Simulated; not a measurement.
**Single-point calculation of PtTe2**

- system: PtTe2 (slab, 6 atoms in the cell)
- method: DFT PBE+D3(BJ), scalar-relativistic, plane waves, PAW, PAW set soft_1, no spin polarisation

Figures and captions count atoms from 1; the log counts them from 0 in places.

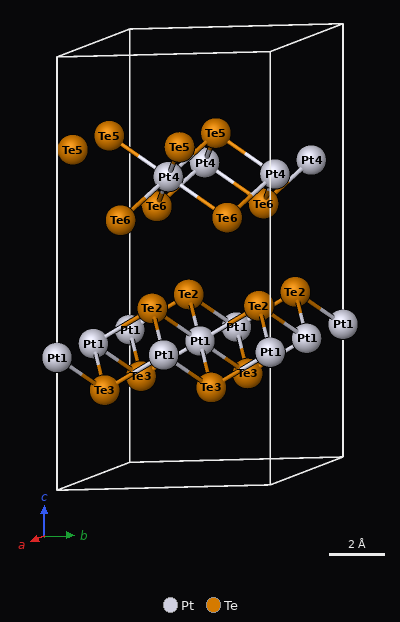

*The structure (ball-and-stick view of the 2 × 2 repeat of the cell, with the vacuum cut short, seen slightly off an axis; atoms are numbered from 1 in the order of the input). An atom can appear more than once, as a periodic image.*

Near neighbours in the periodic cell (some may lie outside the picture): Pt has 6 Te at 2.69 Å; Te has 3 Pt at 2.69 Å.

**Input file**
```yaml
crystal:
  lattice:
    - [3.9737191215, 0.0, 0.0]
    - [-1.9868595608, 3.4413417067, 0.0]
    - [0.0, 0.0, 23.132510336]
  atoms:
    - { symbol: Pt, position: [0.0, 0.0, 0.2554036505] }
    - { symbol: Te, position: [0.3333333333, 0.6666666667, 0.3162758845] }
    - { symbol: Te, position: [0.6666666667, 0.3333333333, 0.1945314164] }
    - { symbol: Pt, position: [1.2222222222, 0.7777777778, 0.524127411] }
    - { symbol: Te, position: [0.8888888889, 0.1111111111, 0.5849996451] }
    - { symbol: Te, position: [0.5555555556, 0.4444444444, 0.4632551769] }
basis:
  ecutwfc: 420
kpoints:
  mp_grid: { grid: [9, 9, 1] }
hamiltonian:
  xc: pbe
  pseudopotentials: { kind: paw, paw: { folder: soft_1 } }
  dispersion: d3bj
scf:
  occupations: { method: gaussian, width: 0.05 }
output:
  forces: true
  eigenvalues: true
  write_density: true
  write_potential: true
  elf: true
  volumetric_format: npy
efield:
  axis: 3
  dipole_correction: true
  ramp_width: 0.04
```

Hardware: 2 threads of Intel Xeon (Sapphire Rapids), 32 GiB of memory available, shared host.

Command:
```bash
dft run input.yaml --threads 2 --pin off --max-ram 6144MiB --backend cpu --events-out ev --progress --plain --runs-dir out
```

**Output**
```
Engine: dft, x86_64-unknown-linux-gnu
Pseudopotentials: kind: paw
Pseudopotential: Pt, paw, valence charge 18, recommended cutoff 420 eV (normal), [file]
Pseudopotential: Te, paw, valence charge 16, recommended cutoff 420 eV (normal), [file]
Functional definition: PBE
  parameter kappa = 0.804
  parameter beta = 0.06672455060314922
  exchange = pbe_x(kappa = kappa, mu = beta*pi^2/3)
  correlation = pbe_c(beta = beta)
Crystal: 6 atoms, lattice volume = 316.335 Å³
Basis set: ecut = 420 eV, 6269 PW (Γ), exchange–correlation on 54×54×320 points (8 copies of the dense FFT grid, shifted against one another)
Bands: 60, of which v1, the nominal top of the filled ones, is band 50 counted from 1 (49 counted from 0)
Symmetry: 2 space group operations
Space group: Cm (ITA 8), of the structure as read, at distance tolerance 6.8e-5 Å
k-points: 25 of 81 (time reversal used)
Non-local potential: Pt, projectors of the file, l = 0: 3, l = 1: 2, l = 2: 2, l = 3: 1
Non-local potential: Te, projectors of the file, l = 0: 2, l = 1: 2, l = 2: 2, l = 3: 1
PAW form: soft (Blöchl's): semilocal exchange-correlation on the pseudo side does not see the compensation charge
PAW one-centre angular grid: Pt, 590 points (default); XC on 64 Gauss nodes
PAW one-centre angular grid: Te, 590 points (default); XC on 64 Gauss nodes
Initial density: superposition of atomic densities (neutral atoms: chi_scale 0, normalization atom)
Initial wavefunctions: pseudopotential atomic-orbital guess
Functional: x = pbe(κ = 0.804, μ = 0.2195149727645171), c = pbe(β = 0.06672455060314922)
SCF iter   1: F=—  HF=-52975.088827 eV  |F-HF|=—  |Δ(HF+E_count)|=         —  Δρ=3.98e-2  dr2=4.64e0  ethr=3.10e-3  p=0.000 e·Å  D=2.96e-6 V/Å  ΔV_dip=-0.00 eV  dr2_dipole=2.55e-4  V_vac-E_F(+/−)=4.45/4.45 eV  ⟨swp⟩=11.1  Hψ=6858  notcnv=0  defer=10
efield: sawtooth ramp at fractional position 0.8698 (placed from the atoms, in the widest stretch of the axis that holds none; the zero of the levels goes with the place), width 0.0400; the density the first Hamiltonian is built on has a dipole p = 0.000 e·Å; the dipole correction subtracts the counter field D = 2.96e-6 V/Å, which shifts the + side's vacuum level by -0.00 eV against the − side's; the planar-averaged density in the ramp window peaks in size at 6.5e-6 e/Å³
preconditioner: auto → Resta (q_TF=auto, 2.252 Å⁻¹)  ε∞=3.7  [insulator: Δε(μ)=0.480 eV  Ē_g=8.432 eV  σ=0.050 eV  W_gap=1.00  n_scr=70 (ndim 8)  ℏωp=13.8 eV  f_vac=0.467  D(μ)=0.00/eV (n_scr^D=0)  ε∞_Penn≈3.7  vacuum switching on, ρ_ref=5.2e-3 e/Å³]
SCF iter   2: F=—  HF=-52974.484137 eV  |F-HF|=—  |Δ(HF+E_count)|=   6.05e-1  Δρ=1.60e-2  dr2=1.57e0  ethr=3.10e-3  p=0.004 e·Å  D=2.40e-3 V/Å  ΔV_dip=-0.06 eV  dr2_dipole=1.47e-3  V_vac-E_F(+/−)=4.72/4.77 eV  ⟨swp⟩=3.0  Hψ=3153  notcnv=0  defer=134
preconditioner: auto → LDOS  [insulator: Δε(μ)=0.059 eV  Ē_g=8.692 eV  σ=0.050 eV  W_gap=0.60  n_scr=70 (ndim 8)  ℏωp=13.8 eV  f_vac=0.469  D(μ)=2.26/eV (n_scr^D=8)  ε∞_Penn≈3.5  β→1.0]
SCF iter   3: F=—  HF=-52974.227750 eV  |F-HF|=—  |Δ(HF+E_count)|=   2.56e-1  Δρ=4.89e-3  dr2=4.24e-2  ethr=1.57e-3  p=0.000 e·Å  D=1.93e-5 V/Å  ΔV_dip=-0.00 eV  dr2_dipole=2.09e-4  V_vac-E_F(+/−)=4.38/4.38 eV  ⟨swp⟩=2.8  Hψ=2007  notcnv=0  defer=124
SCF iter   4: F=—  HF=-52974.234367 eV  |F-HF|=—  |Δ(HF+E_count)|=   6.62e-3  Δρ=1.76e-3  dr2=2.40e-2  ethr=4.24e-5  p=0.005 e·Å  D=3.07e-3 V/Å  ΔV_dip=-0.07 eV  dr2_dipole=4.17e-4  V_vac-E_F(+/−)=4.31/4.38 eV  ⟨swp⟩=2.2  Hψ=2681  notcnv=0  defer=116
SCF iter   5: F=—  HF=-52974.228782 eV  |F-HF|=—  |Δ(HF+E_count)|=   5.59e-3  Δρ=4.02e-4  dr2=1.88e-3  ethr=2.40e-5  p=0.001 e·Å  D=8.24e-4 V/Å  ΔV_dip=-0.02 eV  dr2_dipole=1.51e-4  V_vac-E_F(+/−)=4.27/4.28 eV  ⟨swp⟩=2.0  Hψ=2343  notcnv=0  defer=116
SCF iter   6: F=—  HF=-52974.228929 eV  |F-HF|=—  |Δ(HF+E_count)|=   1.47e-4  Δρ=1.83e-4  dr2=6.07e-4  ethr=1.88e-6  p=0.003 e·Å  D=1.86e-3 V/Å  ΔV_dip=-0.04 eV  dr2_dipole=2.24e-5  V_vac-E_F(+/−)=4.27/4.31 eV  ⟨swp⟩=2.0  Hψ=1785  notcnv=0  defer=116
SCF iter   7: F=—  HF=-52974.228929 eV  |F-HF|=—  |Δ(HF+E_count)|=   5.12e-7  Δρ=5.83e-5  dr2=1.52e-5  ethr=6.07e-7  p=0.003 e·Å  D=1.65e-3 V/Å  ΔV_dip=-0.04 eV  dr2_dipole=1.08e-8  V_vac-E_F(+/−)=4.26/4.30 eV  ⟨swp⟩=2.0  Hψ=1707  notcnv=0  defer=116
SCF iter   8: F=—  HF=-52974.228981 eV  |F-HF|=—  |Δ(HF+E_count)|=   5.15e-5  Δρ=1.84e-5  dr2=2.45e-6  ethr=1.52e-8  p=0.003 e·Å  D=1.61e-3 V/Å  ΔV_dip=-0.04 eV  dr2_dipole=1.64e-7  V_vac-E_F(+/−)=4.26/4.30 eV  ⟨swp⟩=3.0  Hψ=3076  notcnv=0  defer=116
SCF iter   9: F=—  HF=-52974.228981 eV  |F-HF|=—  |Δ(HF+E_count)|=   7.55e-7  Δρ=7.75e-6  dr2=5.48e-7  ethr=2.45e-9  p=0.003 e·Å  D=1.65e-3 V/Å  ΔV_dip=-0.04 eV  dr2_dipole=1.66e-8  V_vac-E_F(+/−)=4.26/4.30 eV  ⟨swp⟩=2.0  Hψ=1847  notcnv=0  defer=116
SCF iter  10: F=-52974.228982 eV  HF=-52974.228982 eV  |F-HF|=1.45e-8  |Δ(HF+E_count)|=   3.40e-8  Δρ=2.19e-6  dr2=4.45e-8  ethr=1.00e-10  p=0.003 e·Å  D=1.63e-3 V/Å  ΔV_dip=-0.04 eV  dr2_dipole=2.75e-8  V_vac-E_F(+/−)=4.26/4.30 eV  ⟨swp⟩=19.2  Hψ=12399  notcnv=0
SCF 1 converged in 10 iterations: F = -52974.228982 eV  dr2 = 4.45e-8
  greatest PAW one-centre occupation: 1.000 electrons in one spin orbital (limit 2), on the Pt atom at site 0 (counted from 0), in its partial waves of l = 0
```

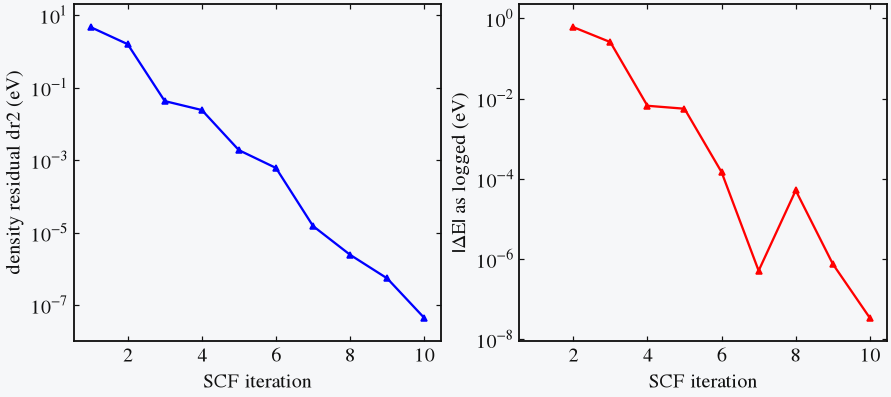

*Convergence of the self-consistent field: density residual dr2 and size of the energy change against the SCF iteration.*

The residual falls at every step.

```
WARN: The output density's exchange-correlation potential varies sharply where the density is thin. Do not read a vacuum level from v_tot or v_xc, or from such a field of the output density. On a cell that repeats whose density bears no net charge and no dipole along the vacuum's axis use v_es (v_loc + v_h of the components); under efield.dipole_correction with no amplitude use v_es + v_field, which holds any external_charges[].barrier, or the levels of the report's work_function block, which leave it out; under a non-zero efield.amplitude the vacuum is tilted and has no level; on a cell that repeats and bears such a dipole with no correction it is tilted too, and efield.dipole_correction with no amplitude gives each side of its ramp a level where efield: is served; in a cell that repeats whose density bears a net charge (total_charge, or a fill off its count) it is curved and has none; of a slab under crystal.periodic whose density bears no net charge use v_es, which has a level on each side, short of where the two are joined; of another it falls or rises all the way out and has none; of a slab beside external_charges read slab_vacuum_level instead, which it has where they leave it neutral. The grid or the basis barely resolves most such structure, and the values can differ between equally converged runs; as a rule a tighter scf.convergence.dr2_threshold does not remove it. Where the density itself ripples (under the LDA too) a higher basis.ecutwfc lessens it. The files hold the spikes' plane waves up to the density's cutoff. Files: v_tot_of_output_density and the like, and their columns of v_z.tsv (output.write_potential); v_xc_of_output_density and the like, and their columns of v_comp_z.tsv (output.write_potential_components). Measured: with its Gaussian average of σ = 0.25 Å subtracted twice, the exchange-correlation potential is over 0.1 eV at 134 of the grid points where the equally averaged density (valence and model cores) is under 1e-3 e/Å³, and 0.263 eV at the most among them, at an averaged density of 6.2e-8 e/Å³. The input density's (outcome.potential() and, of a run that writes arrays, v_tot and v_xc) is over 0.1 eV, so measured, at 56 points of its own thin density, 0.140 eV at the most. See output.write_potential in the manual, Limitations
SCF converged after 10 iterations
Free energy (F): -52974.228982 eV
Harris-Foulkes:  -52974.228982 eV  (|F-HF|=1.45e-8)
Internal energy: -52974.228854 eV  (E = F + TS)
E sigma→0 (E₀):  -52974.228918 eV
Entropy (-TS):   -0.000128 eV (-0.021 meV/atom)
Fermi energy:    4.089310 eV
Dipole field:    D = 0.001810 V/Å  (p = 0.003165 e·Å, saw-weighted, corrected)
Work function:   Φ+ = 4.2611 eV   Φ− = 4.3030 eV
Levels:          The Fermi level and band energies are counted from a zero that moves with the ramp; work functions are not
--- Per-component energies (eV) ---
  E_band       = -2353.256633
  E_kinetic    = 1883.004501
  E_local      = -76252.318366  (includes V_loc(G=0)·N_el)
  E_nonlocal   = 668.833179
  E_hartree    = 37258.379504
  E_xc         = -954.953391
  E_vxc        = -950.962528  (∫ρ·V_xc dr)
  E_paw        = -37652.315578  (= ΣΔE_a)
  E_vpaw       = -2218.582098  (= ΣTr[D̂ρ^β])
  E_aug_tail   = 0.002504  (compensation charges beyond the density's cutoff)
  E_efield     = 0.000003  (sawtooth field / dipole correction)
  E_vefield    = 0.000006  (∫n·V_field dr)
  E_ewald      = 22077.597769
  E_disp       = -2.458978  (pairwise vdW)
  E_smearing   = -0.000128  (= −TS)
  E_closure    = -0.000000  (closes the sum)
  Σ components = -52974.228982   (vs F -52974.228982, Δ=0.00e0)
--- Forces (eV/Å), atoms counted from 1 ---
  atom   1  Pt     0.04019150    -0.02320458     0.10333139
  atom   2  Te    -0.09386586     0.05419348     0.02626632
  atom   3  Te    -0.04773853     0.02756185    -0.01039035
  atom   4  Pt    -0.01850142     0.01068180    -0.06913049
  atom   5  Te     0.02390301    -0.01380041     0.00030798
  atom   6  Te     0.09601507    -0.05543433    -0.05037767
  max |Σ_I F_I| component: 7.19e-6 eV/Å
--- Band table (eV; the first three rows and the last of 25) ---
  k-point 0: bands = ["-95.2420", "-95.2213", "-49.4026", "-49.3968", "-49.3814", "-49.3751", "-49.3632", "-49.3421", "-33.3132", "-33.3102", "-33.2928", "-33.2880", "-33.2844", "-33.2821", "-33.2816", "-33.2684", "-33.2678", "-33.2601", "-33.2600", "-33.2507", "-33.2398", "-33.2390", "-33.2374", "-33.2354", "-33.2249", "-33.2072", "-33.2048", "-33.1938", "-9.3418", "-9.2266", "-7.4684", "-7.2153", "-1.8608", "-1.4620", "-1.4549", "-1.4356", "-1.4287", "-1.3296", "0.2611", "0.2638", "0.2854", "0.2875", "1.3792", "1.7978", "2.4769", "3.6113", "3.6468", "3.6531", "3.6954", "3.7996", "5.9361", "5.9928", "6.0473", "6.0973", "7.5152", "7.6559", "7.9767", "8.1822", "8.5330", "9.3841"]
  k-point 1: bands = ["-95.2420", "-95.2213", "-49.4028", "-49.3972", "-49.3818", "-49.3753", "-49.3632", "-49.3421", "-33.3131", "-33.3098", "-33.2928", "-33.2880", "-33.2841", "-33.2819", "-33.2814", "-33.2681", "-33.2675", "-33.2601", "-33.2600", "-33.2505", "-33.2397", "-33.2386", "-33.2374", "-33.2355", "-33.2246", "-33.2073", "-33.2048", "-33.1936", "-9.2068", "-9.0906", "-7.4505", "-7.2124", "-1.7688", "-1.4938", "-1.4676", "-1.3962", "-1.3665", "-1.2019", "0.1385", "0.1646", "0.2049", "0.2279", "1.2448", "1.5251", "2.5967", "3.1744", "3.2576", "3.5195", "3.5871", "3.9993", "5.1094", "5.2628", "5.7731", "5.8916", "7.8151", "7.9898", "8.5694", "8.5965", "8.8919", "9.3034"]
  k-point 2: bands = ["-95.2419", "-95.2213", "-49.4034", "-49.3981", "-49.3827", "-49.3757", "-49.3631", "-49.3420", "-33.3130", "-33.3088", "-33.2927", "-33.2881", "-33.2836", "-33.2814", "-33.2809", "-33.2678", "-33.2664", "-33.2603", "-33.2599", "-33.2499", "-33.2395", "-33.2376", "-33.2374", "-33.2358", "-33.2238", "-33.2077", "-33.2049", "-33.1929", "-8.8252", "-8.7068", "-7.4112", "-7.2131", "-1.7063", "-1.4969", "-1.3056", "-1.2453", "-1.2158", "-0.9390", "-0.3735", "-0.3239", "0.1249", "0.1484", "0.8753", "0.9962", "2.3171", "2.6719", "2.9493", "3.0946", "3.1408", "3.5600", "4.2304", "4.8822", "5.5642", "5.7070", "7.7608", "7.8819", "8.3349", "8.5011", "9.5687", "9.7856"]
  k-point 24: bands = ["-95.2419", "-95.2212", "-49.4063", "-49.3979", "-49.3824", "-49.3787", "-49.3630", "-49.3419", "-33.3101", "-33.3098", "-33.2938", "-33.2871", "-33.2846", "-33.2804", "-33.2775", "-33.2680", "-33.2636", "-33.2603", "-33.2598", "-33.2496", "-33.2388", "-33.2385", "-33.2359", "-33.2354", "-33.2227", "-33.2070", "-33.2060", "-33.1914", "-7.7524", "-7.6707", "-7.4178", "-7.3570", "-2.5428", "-2.4863", "-1.1089", "-1.0793", "-0.8975", "-0.6844", "-0.3824", "-0.3140", "0.5555", "0.5851", "0.7608", "0.8103", "0.9208", "1.0443", "1.6840", "1.8029", "1.9014", "2.1548", "5.1041", "5.3633", "5.5262", "5.8492", "6.8315", "6.9800", "8.5206", "8.8039", "9.5465", "9.8038"]
```

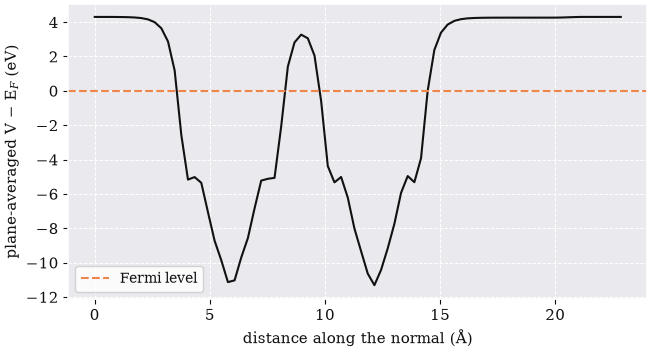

*Plane average of the electrostatic potential energy of an electron across the cell, from the Fermi level.*

The vacuum level lies 4.26 eV above the Fermi level on the upper side and 4.30 eV on the lower.

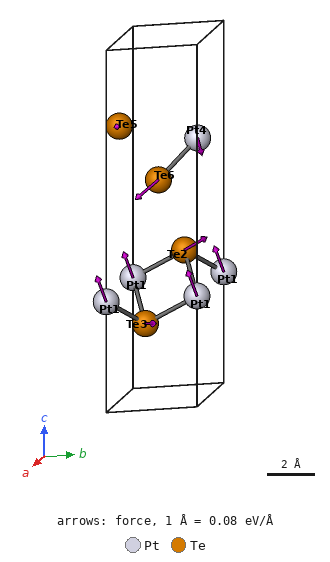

*Forces on the atoms as pink arrows (ball-and-stick view of the cell of the calculation, with the vacuum cut short, seen slightly off an axis; atoms are numbered from 1 in the order of the input).*

The largest act on Te6 (0.12 eV/Å); Pt1 (0.11 eV/Å); Te2 (0.11 eV/Å); Pt4 (0.07 eV/Å), among others. The geometry is not a stationary point of this energy.

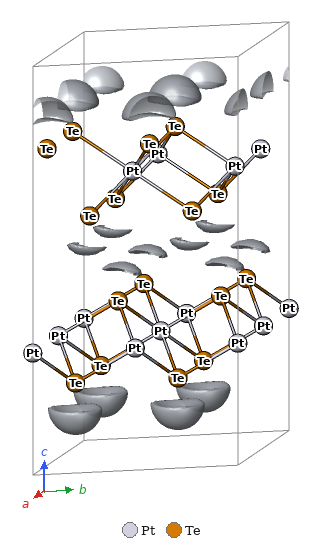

*Isosurface of the electron localisation function at 0.75 (grey), seen slightly off an axis. Only the valence region is drawn (cores and ρ < 0.01 e/Å³ removed). Sticks mark near contacts.*

Along the contacts the grid gives the following. Te–Pt (2.69 Å): the ELF is about 0.55 at the midpoint. Core electrons are frozen (PAW), so the fields are smoothed inside the atomic spheres.

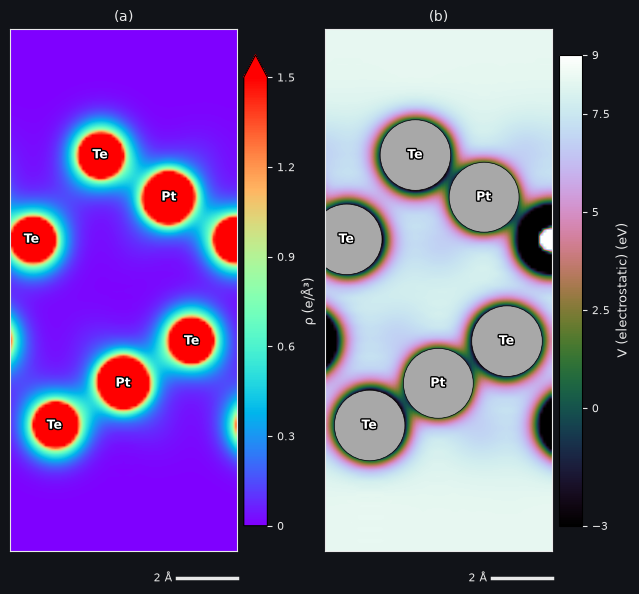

*(a) valence electron density; (b) electrostatic potential energy of an electron on the (110) plane of the calculation cell, a cut from vacuum to vacuum. Grey discs, where drawn, cover atomic cores.*

Atoms in the plane: Pt and Te. Te–Pt (2.69 Å): the density is about 0.49 e/Å³ at the midpoint. The density dies away to nearly zero in the vacuum.

**Summary**

| quantity | value |
| --- | --- |
| outcome | converged |
| electrons treated | 100 |
| free energy | −52974.2290 eV |
| work function, top face | 4.26 eV |
| work function, bottom face | 4.30 eV |
| Fermi energy | 4.089 eV |
| gap on the k-point mesh | 0.17 eV |
| work function (upper face) | 4.26 eV |
| largest force (length of the vector) | 0.122 eV/Å |
| wall time | 24 s (CPU time 46 s) |
| peak memory | 0.8 GiB |

Warnings of the run: the exchange-correlation potential is rough where the density is thin. Spin–orbit coupling is left out, which matters for Pt.
